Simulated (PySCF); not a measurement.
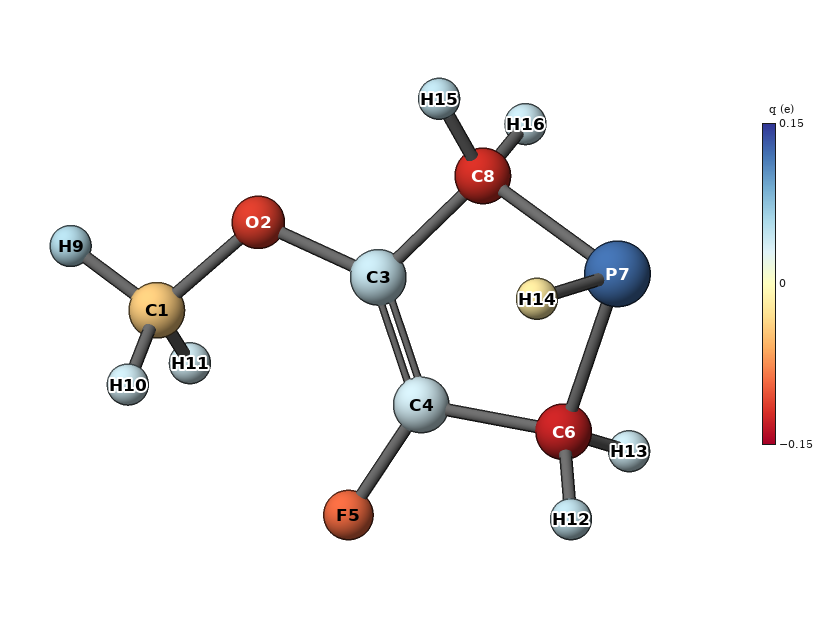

Atoms are coloured by their Hirshfeld charges. The computed structure is the end point of a GFN2-xTB optimisation. No frequency run is at hand to confirm it as a minimum. Method: PBE0/pcSseg-1, gas phase (PySCF 2.14.0).

List the Hirshfeld charges.

```tsv
atom	value (e)
C1	−0.04
O2	−0.11
C3	0.04
C4	0.04
F5	−0.09
C6	−0.13
P7	0.12
C8	−0.12
H9	0.05
H10	0.04
H11	0.04
H12	0.05
H13	0.04
H14	−0.02
H15	0.05
H16	0.04
```

The geometry is semi-empirical. Around P such bond lengths and angles can be off by a tenth of an ångström or more and by several degrees, and values that hang on the shape move with them.

Timing: the PBE0/pcSseg-1 NMR shielding run behind this (16 atoms in its input) needed 26 s on one thread of AMD EPYC 7R13, with a peak memory of 0.83 GiB. The host was shared with other jobs.
